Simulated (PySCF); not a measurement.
# C₃H₆B₂O: NMR shifts at several levels of theory, part 2 of 2

PySCF 2.14.0. Atoms count from 0. Earlier steps stand in the parts before.

## 8. Nuclear shieldings: OPBE/pcSseg-2

Job settings and geometry (Å):

```
{"job": {"kind": "nmr", "xc": "OPBE", "basis": "pcSseg-2", "pop": false}, "charge": 0, "multiplicity": 1}
B      3.108940     0.469836     0.597054
O      2.095686    -0.047141    -0.094645
B      1.055899    -0.564348    -0.766958
C     -0.370571    -0.321493    -0.292220
C     -1.527260    -0.150445     0.057082
C     -2.899806     0.060066     0.473283
H      3.511163     1.574165     0.306272
H      3.593967    -0.185616     1.492289
H      1.293532    -1.222559    -1.753941
H     -3.487240    -0.866953     0.382956
H     -3.380268     0.822083    -0.160846
H     -2.955703     0.404845     1.517414
```

With the program's defaults for keys left out, this is: GIAO OPBE/pcSseg-2 NMR shielding, non-relativistic, gas phase.

Standard output:

```text
coarse grid: 10240 points
cycle   1  E = -242.7003066203  dE =  4.777e-01  |g| = 7.484e-01  |ddm| = 2.536e+00
cycle   2  E = -242.1902919837  dE =  5.100e-01  |g| = 1.684e+00  |ddm| = 1.716e+00
cycle   3  E = -242.7801142516  dE = -5.898e-01  |g| = 3.852e-01  |ddm| = 1.256e+00
cycle   4  E = -242.8112691912  dE = -3.115e-02  |g| = 1.810e-01  |ddm| = 3.674e-01
cycle   5  E = -242.8169460650  dE = -5.677e-03  |g| = 1.115e-01  |ddm| = 1.903e-01
cycle   6  E = -242.8199755169  dE = -3.029e-03  |g| = 1.478e-02  |ddm| = 1.093e-01
cycle   7  E = -242.8200322697  dE = -5.675e-05  |g| = 5.347e-03  |ddm| = 2.259e-02
cycle   8  E = -242.8200392291  dE = -6.959e-06  |g| = 1.380e-03  |ddm| = 4.842e-03
final grid: 99480 points
cycle   9  E = -242.8200628048  dE = -2.730e-04  |g| = 2.381e-02  |ddm| = 2.381e-01
cycle  10  E = -242.8196407062  dE =  4.221e-04  |g| = 5.296e-02  |ddm| = 3.863e-02
cycle  11  E = -242.8201609859  dE = -5.203e-04  |g| = 7.128e-03  |ddm| = 2.600e-02
cycle  12  E = -242.8201720121  dE = -1.103e-05  |g| = 3.729e-03  |ddm| = 8.323e-03
cycle  13  E = -242.8201755867  dE = -3.575e-06  |g| = 4.339e-04  |ddm| = 2.947e-03
cycle  14  E = -242.8201756196  dE = -3.296e-08  |g| = 1.944e-04  |ddm| = 4.563e-04
cycle  15  E = -242.8201756298  dE = -1.019e-08  |g| = 3.104e-05  |ddm| = 2.462e-04
cycle  16  E = -242.8201756301  dE = -2.381e-10  |g| = 1.155e-05  |ddm| = 4.752e-05
converged SCF energy = -242.8201756301

GIAO shielding tensors (ppm)
atom      isotropic    diamagn.    paramagn.     s11        s22        s33       span
  0 B       57.818     197.417    -139.598     14.987     54.753    103.715     88.728
  1 O       -3.951     406.961    -410.912   -131.475     45.355     74.268    205.743
  2 B       71.208     200.823    -129.615     39.005     68.854    105.765     66.760
  3 C       93.555     274.765    -181.210      8.470     10.111    262.084    253.614
  4 C       70.293     274.348    -204.056    -15.910      7.743    219.045    234.955
  5 C      176.771     250.333     -73.562    167.161    168.415    194.737     27.575
  6 H       25.653      29.315      -3.663     25.256     25.554     26.148      0.891
  7 H       25.659      29.014      -3.356     25.252     25.536     26.189      0.937
  8 H       26.119      27.610      -1.491     24.231     25.370     28.756      4.525
  9 H       29.082      26.268       2.814     24.591     27.350     35.304     10.713
 10 H       29.091      27.760       1.332     24.728     27.305     35.241     10.513
 11 H       29.152      29.562      -0.410     24.461     27.475     35.519     11.058
```

Wall time 46 s (1 thread of Arm Neoverse V2, shared host); peak memory 0.93 GiB.

Key values: δ C4 114.1, C3 90.9, C5 7.6, B0 39.9, H6 5.54, H8 5.08 ppm (means over like atoms).

## 9. Nuclear shieldings: KT2/pcSseg-2

Same as in step 8 but for these lines:

```diff
@@ -1,2 +1,2 @@
-{"job": {"kind": "nmr", "xc": "OPBE", "basis": "pcSseg-2", "pop": false}, "charge": 0, "multiplicity": 1}
+{"job": {"kind": "nmr", "xc": "KT2", "basis": "pcSseg-2", "pop": false}, "charge": 0, "multiplicity": 1}
 B      3.108940     0.469836     0.597054
```

Level: GIAO KT2/pcSseg-2 NMR shielding, non-relativistic, gas phase.

Standard output:

```text
coarse grid: 10240 points
cycle   1  E = -246.9696379520  dE =  5.339e-01  |g| = 8.503e-01  |ddm| = 5.017e+00
cycle   2  E = -246.1843460302  dE =  7.853e-01  |g| = 2.027e+00  |ddm| = 1.758e+00
cycle   3  E = -247.0734369295  dE = -8.891e-01  |g| = 3.983e-01  |ddm| = 1.313e+00
cycle   4  E = -247.1053972590  dE = -3.196e-02  |g| = 2.083e-01  |ddm| = 4.652e-01
cycle   5  E = -247.1123877911  dE = -6.991e-03  |g| = 1.432e-01  |ddm| = 2.475e-01
cycle   6  E = -247.1175446547  dE = -5.157e-03  |g| = 1.839e-02  |ddm| = 1.328e-01
cycle   7  E = -247.1176319638  dE = -8.731e-05  |g| = 6.650e-03  |ddm| = 2.831e-02
cycle   8  E = -247.1176430187  dE = -1.105e-05  |g| = 1.418e-03  |ddm| = 6.564e-03
cycle   9  E = -247.1176434871  dE = -4.684e-07  |g| = 3.138e-04  |ddm| = 1.874e-03
final grid: 99480 points
cycle  10  E = -247.1434194690  dE = -3.956e-04  |g| = 7.977e-03  |ddm| = 8.201e-01
cycle  11  E = -247.1433930962  dE =  2.637e-05  |g| = 1.215e-02  |ddm| = 2.922e-02
cycle  12  E = -247.1434244461  dE = -3.135e-05  |g| = 6.217e-03  |ddm| = 1.587e-02
cycle  13  E = -247.1434346244  dE = -1.018e-05  |g| = 1.194e-03  |ddm| = 5.680e-03
cycle  14  E = -247.1434349723  dE = -3.479e-07  |g| = 5.496e-04  |ddm| = 1.593e-03
cycle  15  E = -247.1434350289  dE = -5.661e-08  |g| = 2.024e-04  |ddm| = 4.076e-04
cycle  16  E = -247.1434350378  dE = -8.907e-09  |g| = 3.636e-05  |ddm| = 2.016e-04
cycle  17  E = -247.1434350381  dE = -3.005e-10  |g| = 8.423e-06  |ddm| = 4.151e-05
converged SCF energy = -247.1434350381

GIAO shielding tensors (ppm)
atom      isotropic    diamagn.    paramagn.     s11        s22        s33       span
  0 B       58.618     195.577    -136.959     15.620     57.962    102.270     86.650
  1 O      -13.912     393.207    -407.119   -145.060     34.222     69.102    214.162
  2 B       73.114     196.919    -123.805     42.203     71.930    105.209     63.006
  3 C       95.360     270.602    -175.242     11.189     13.309    261.582    250.394
  4 C       72.905     272.295    -199.390    -12.355     11.910    219.160    231.515
  5 C      176.015     234.426     -58.411    166.574    167.602    193.870     27.296
  6 H       25.754      28.561      -2.807     25.166     25.771     26.324      1.158
  7 H       25.760      28.238      -2.478     25.155     25.754     26.371      1.217
  8 H       26.217      25.833       0.384     24.068     25.565     29.017      4.949
  9 H       28.993      26.572       2.421     24.435     27.317     35.226     10.790
 10 H       28.999      27.219       1.781     24.576     27.274     35.148     10.572
 11 H       29.065      28.145       0.920     24.297     27.435     35.461     11.164
```

Run time: 46 s. Hardware: 1 thread of Arm Neoverse V2, shared host; peak memory 0.93 GiB.

Key values: δ C4 109.4, C3 86.9, C5 6.3, B0 39.7, H6 5.42, H8 4.96 ppm (means over like atoms).

## 10. Nuclear shieldings: KT3/pcSseg-2

Same as in step 9 but for these lines:

```diff
@@ -1,2 +1,2 @@
-{"job": {"kind": "nmr", "xc": "KT2", "basis": "pcSseg-2", "pop": false}, "charge": 0, "multiplicity": 1}
+{"job": {"kind": "nmr", "xc": "KT3", "basis": "pcSseg-2", "pop": false}, "charge": 0, "multiplicity": 1}
 B      3.108940     0.469836     0.597054
```

Level: GIAO KT3/pcSseg-2 NMR shielding, non-relativistic, gas phase.

Standard output:

```text
coarse grid: 10240 points
cycle   1  E = -246.6509846601  dE =  5.175e-01  |g| = 8.492e-01  |ddm| = 4.392e+00
cycle   2  E = -245.9013111202  dE =  7.497e-01  |g| = 1.988e+00  |ddm| = 1.735e+00
cycle   3  E = -246.7561884908  dE = -8.549e-01  |g| = 3.984e-01  |ddm| = 1.321e+00
cycle   4  E = -246.7879916852  dE = -3.180e-02  |g| = 2.107e-01  |ddm| = 4.296e-01
cycle   5  E = -246.7950393187  dE = -7.048e-03  |g| = 1.439e-01  |ddm| = 2.420e-01
cycle   6  E = -246.8002234273  dE = -5.184e-03  |g| = 1.802e-02  |ddm| = 1.340e-01
cycle   7  E = -246.8003086755  dE = -8.525e-05  |g| = 6.383e-03  |ddm| = 2.639e-02
cycle   8  E = -246.8003189433  dE = -1.027e-05  |g| = 1.376e-03  |ddm| = 6.165e-03
cycle   9  E = -246.8003193914  dE = -4.481e-07  |g| = 2.859e-04  |ddm| = 1.649e-03
final grid: 99480 points
cycle  10  E = -246.8217131670  dE = -3.497e-04  |g| = 9.381e-03  |ddm| = 6.350e-01
cycle  11  E = -246.8216571712  dE =  5.600e-05  |g| = 1.974e-02  |ddm| = 1.660e-02
cycle  12  E = -246.8217284555  dE = -7.128e-05  |g| = 1.681e-03  |ddm| = 1.002e-02
cycle  13  E = -246.8217290004  dE = -5.450e-07  |g| = 7.341e-04  |ddm| = 2.553e-03
cycle  14  E = -246.8217291489  dE = -1.485e-07  |g| = 1.843e-04  |ddm| = 9.304e-04
cycle  15  E = -246.8217291543  dE = -5.446e-09  |g| = 1.333e-04  |ddm| = 2.922e-04
cycle  16  E = -246.8217291587  dE = -4.303e-09  |g| = 3.492e-05  |ddm| = 1.254e-04
cycle  17  E = -246.8217291590  dE = -3.794e-10  |g| = 2.796e-06  |ddm| = 3.715e-05
converged SCF energy = -246.8217291590

GIAO shielding tensors (ppm)
atom      isotropic    diamagn.    paramagn.     s11        s22        s33       span
  0 B       60.404     195.341    -134.936     20.019     58.772    102.421     82.402
  1 O        1.677     395.998    -394.321   -122.555     47.443     80.144    202.699
  2 B       73.880     196.785    -122.905     44.159     72.406    105.074     60.914
  3 C       96.331     275.502    -179.171     12.209     15.020    261.764    249.555
  4 C       74.245     275.907    -201.662    -11.352     12.561    221.525    232.877
  5 C      174.165     237.548     -63.383    164.895    165.760    191.839     26.944
  6 H       26.062      28.889      -2.826     25.481     26.016     26.689      1.208
  7 H       26.068      28.567      -2.499     25.469     25.999     26.735      1.266
  8 H       26.505      26.383       0.123     24.397     25.903     29.216      4.819
  9 H       29.157      25.881       3.276     24.682     27.516     35.273     10.591
 10 H       29.165      26.960       2.206     24.822     27.477     35.198     10.376
 11 H       29.226      28.331       0.895     24.546     27.638     35.494     10.948
```

Wall time 46 s (1 thread of Arm Neoverse V2, shared host); peak memory 0.93 GiB.

In short: δ C4 107.1, C3 85.0, C5 7.1, B0 38.2, H6 5.29, H8 4.85 ppm (means over like atoms).

## 11. NMR shieldings: B97-D/pcSseg-2

Same as in step 10 but for these lines:

```diff
@@ -1,2 +1,2 @@
-{"job": {"kind": "nmr", "xc": "KT3", "basis": "pcSseg-2", "pop": false}, "charge": 0, "multiplicity": 1}
+{"job": {"kind": "nmr", "xc": "B97-D", "basis": "pcSseg-2", "pop": false}, "charge": 0, "multiplicity": 1}
 B      3.108940     0.469836     0.597054
```

Method: GIAO B97-D/pcSseg-2 NMR shielding, non-relativistic, gas phase.

Standard output:

```text
coarse grid: 10240 points
cycle   1  E = -242.6387753095  dE =  4.864e-01  |g| = 8.556e-01  |ddm| = 2.508e+00
cycle   2  E = -241.9100336105  dE =  7.287e-01  |g| = 1.990e+00  |ddm| = 2.053e+00
cycle   3  E = -242.7392468447  dE = -8.292e-01  |g| = 4.148e-01  |ddm| = 1.422e+00
cycle   4  E = -242.7738623316  dE = -3.462e-02  |g| = 2.083e-01  |ddm| = 4.831e-01
cycle   5  E = -242.7802928742  dE = -6.431e-03  |g| = 1.476e-01  |ddm| = 2.339e-01
cycle   6  E = -242.7856442342  dE = -5.351e-03  |g| = 1.735e-02  |ddm| = 1.396e-01
cycle   7  E = -242.7857213077  dE = -7.707e-05  |g| = 6.424e-03  |ddm| = 2.632e-02
cycle   8  E = -242.7857313955  dE = -1.009e-05  |g| = 1.533e-03  |ddm| = 6.126e-03
cycle   9  E = -242.7857319364  dE = -5.409e-07  |g| = 2.737e-04  |ddm| = 1.776e-03
final grid: 99480 points
cycle  10  E = -242.7920670108  dE = -1.824e-04  |g| = 5.878e-03  |ddm| = 2.101e-01
cycle  11  E = -242.7920437032  dE =  2.331e-05  |g| = 1.049e-02  |ddm| = 1.832e-02
cycle  12  E = -242.7920696638  dE = -2.596e-05  |g| = 5.095e-03  |ddm| = 1.118e-02
cycle  13  E = -242.7920762504  dE = -6.587e-06  |g| = 5.993e-04  |ddm| = 4.486e-03
cycle  14  E = -242.7920763451  dE = -9.474e-08  |g| = 2.682e-04  |ddm| = 9.926e-04
cycle  15  E = -242.7920763606  dE = -1.554e-08  |g| = 1.163e-04  |ddm| = 2.803e-04
cycle  16  E = -242.7920763631  dE = -2.418e-09  |g| = 3.089e-05  |ddm| = 8.561e-05
cycle  17  E = -242.7920763633  dE = -2.055e-10  |g| = 7.615e-06  |ddm| = 3.203e-05
converged SCF energy = -242.7920763633

GIAO shielding tensors (ppm)
atom      isotropic    diamagn.    paramagn.     s11        s22        s33       span
  0 B       57.187     194.826    -137.639     15.679     54.767    101.116     85.438
  1 O       -0.668     405.640    -406.308   -128.954     46.868     80.081    209.035
  2 B       69.880     198.579    -128.699     38.117     68.364    103.159     65.042
  3 C       90.159     265.053    -174.894      3.394      6.204    260.881    257.487
  4 C       66.700     267.191    -200.491    -22.274      2.783    219.591    241.866
  5 C      172.247     243.996     -71.749    162.988    164.186    189.568     26.580
  6 H       26.028      29.323      -3.295     25.547     25.901     26.637      1.090
  7 H       26.034      29.077      -3.043     25.538     25.883     26.682      1.144
  8 H       26.457      28.224      -1.767     24.480     25.796     29.094      4.614
  9 H       29.240      28.067       1.174     24.843     27.628     35.250     10.407
 10 H       29.252      28.785       0.467     24.986     27.585     35.186     10.200
 11 H       29.311      29.777      -0.466     24.708     27.752     35.473     10.765
```

It took 46 s on 1 thread of Arm Neoverse V2, shared host; peak memory 0.93 GiB.

In short: δ C4 112.3, C3 88.9, C5 6.8, B0 39.2, H6 5.36, H8 4.94 ppm (means over like atoms).

## 12. NMR shieldings: B3LYP/pcSseg-2

Same as in step 11 but for these lines:

```diff
@@ -1,2 +1,2 @@
-{"job": {"kind": "nmr", "xc": "B97-D", "basis": "pcSseg-2", "pop": false}, "charge": 0, "multiplicity": 1}
+{"job": {"kind": "nmr", "xc": "B3LYP", "basis": "pcSseg-2", "pop": false}, "charge": 0, "multiplicity": 1}
 B      3.108940     0.469836     0.597054
```

Level: GIAO B3LYP/pcSseg-2 NMR shielding, non-relativistic, gas phase.

Standard output:

```text
coarse grid: 10240 points
cycle   1  E = -242.8637149895  dE =  5.656e-01  |g| = 7.551e-01  |ddm| = 2.439e+00
cycle   2  E = -242.5872044725  dE =  2.765e-01  |g| = 1.393e+00  |ddm| = 1.613e+00
cycle   3  E = -242.9613889046  dE = -3.742e-01  |g| = 2.228e-01  |ddm| = 1.036e+00
cycle   4  E = -242.9716208257  dE = -1.023e-02  |g| = 9.240e-02  |ddm| = 2.759e-01
cycle   5  E = -242.9730448284  dE = -1.424e-03  |g| = 5.801e-02  |ddm| = 1.088e-01
cycle   6  E = -242.9738496582  dE = -8.048e-04  |g| = 5.121e-03  |ddm| = 5.928e-02
cycle   7  E = -242.9738560785  dE = -6.420e-06  |g| = 1.609e-03  |ddm| = 8.510e-03
final grid: 99480 points
cycle   8  E = -242.9852212455  dE = -8.962e-05  |g| = 3.835e-03  |ddm| = 6.791e-02
cycle   9  E = -242.9852194571  dE =  1.788e-06  |g| = 4.490e-03  |ddm| = 1.317e-02
cycle  10  E = -242.9852246001  dE = -5.143e-06  |g| = 1.545e-03  |ddm| = 6.546e-03
cycle  11  E = -242.9852251398  dE = -5.397e-07  |g| = 4.933e-04  |ddm| = 1.699e-03
cycle  12  E = -242.9852251983  dE = -5.855e-08  |g| = 1.017e-04  |ddm| = 5.126e-04
cycle  13  E = -242.9852252003  dE = -1.943e-09  |g| = 3.497e-05  |ddm| = 7.328e-05
cycle  14  E = -242.9852252005  dE = -2.024e-10  |g| = 9.124e-06  |ddm| = 2.092e-05
converged SCF energy = -242.9852252005

GIAO shielding tensors (ppm)
atom      isotropic    diamagn.    paramagn.     s11        s22        s33       span
  0 B       53.435     192.570    -139.135      7.374     51.441    101.490     94.116
  1 O       -6.703     404.449    -411.152   -144.923     44.116     80.699    225.622
  2 B       66.336     195.600    -129.263     31.179     64.339    103.491     72.312
  3 C       87.522     264.857    -177.334     -4.564     -0.118    267.249    271.813
  4 C       61.357     266.544    -205.186    -31.149     -4.660    219.881    251.030
  5 C      173.661     238.564     -64.903    164.877    166.103    190.004     25.127
  6 H       26.032      29.208      -3.176     25.509     25.896     26.690      1.181
  7 H       26.038      28.998      -2.960     25.501     25.878     26.737      1.236
  8 H       26.470      28.277      -1.806     24.450     25.865     29.097      4.647
  9 H       29.280      28.285       0.994     24.810     27.623     35.406     10.596
 10 H       29.292      28.718       0.573     24.955     27.575     35.346     10.391
 11 H       29.355      29.430      -0.075     24.671     27.749     35.646     10.975
```

It took 37 s on 1 thread of Arm Neoverse V2, shared host; peak memory 1.2 GiB.

This run: δ C4 117.8, C3 91.7, C5 5.5, B0 43.0, H6 5.35, H8 4.92 ppm (means over like atoms).

## 13. Comparing the runs: NMR shifts

Shifts (ppm) of some atoms, chosen among heavy atoms and hydrogens apart, means over like atoms, with basis size and wall time:

```
           run     C4    C3    H6    H8    B0    B2     O1  functions  time
   HF/pcSseg-2  120.2  86.5  4.96  4.60  42.3  32.6  253.1        300  24 s
  LDA/pcSseg-2  124.6  99.3  5.78  5.26  46.6  30.5  382.7        300  36 s
  PBE/pcSseg-2  118.0  93.8  5.58  5.11  42.1  27.8  357.2        300  46 s
 BLYP/pcSseg-2  116.3  92.1  5.46  5.01  41.3  27.6  353.2        300  47 s
 BP86/pcSseg-2  117.4  93.1  5.55  5.09  41.4  27.5  350.7        300  49 s
 OPBE/pcSseg-2  114.1  90.9  5.54  5.08  39.9  26.5  333.2        300  46 s
  KT2/pcSseg-2  109.4  86.9  5.42  4.96  39.7  25.2  338.3        300  46 s
  KT3/pcSseg-2  107.1  85.0  5.29  4.85  38.2  24.8  322.1        300  46 s
B97-D/pcSseg-2  112.3  88.9  5.36  4.94  39.2  26.5  325.9        300  46 s
B3LYP/pcSseg-2  117.8  91.7  5.35  4.92  43.0  30.1  332.6        300  37 s
```

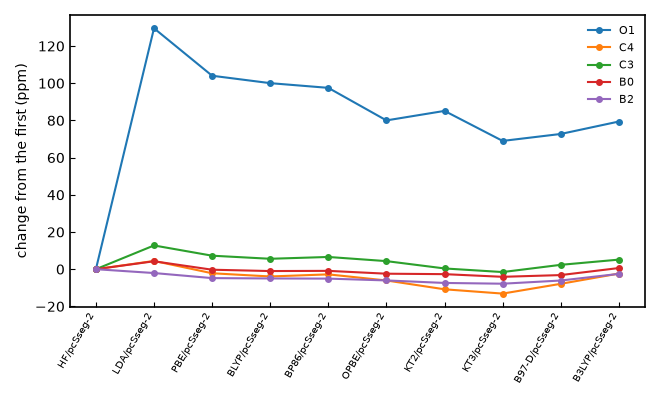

How five of the tabulated atoms move from run to run.

## 14. Results

What follows sums up all 2 parts.

| quantity | value |
| --- | --- |
| point group | C1 |
| rotational constants (main isotopes) | 14.80, 1.33, 1.25 GHz |
| ¹³C shifts against TMS (HF/pcSseg-2) | 120.2, 86.5, 4.5 ppm |
| ¹H shifts against TMS (HF/pcSseg-2, means over atoms taken as alike) | 4.96, 4.60, 1.99 ppm |
| ¹¹B shifts against BF3·OEt2 (HF/pcSseg-2) | 42.3, 32.6 ppm |
| ¹⁷O shifts against H2O (HF/pcSseg-2) | 253.1 ppm |
| range of the shift of O1 | 253.1 to 382.7 ppm |

In words: Single values in the summary come from the first run of each kind that ended normally (HF/pcSseg-2), which need not be the best level. Relaxing lowered the energy by 0.173 eV in 6 steps; the close pair that moved most is B0–H7, from 1.157 to 1.211 Å. At HF/pcSseg-2: The widest tensor belongs to C3: span 280 ppm, with a paramagnetic part of -155 ppm. In ppm, O1 moves most: its shift spreads over 129.6 ppm, from 253.1 (HF/pcSseg-2) to 382.7 (LDA/pcSseg-2).
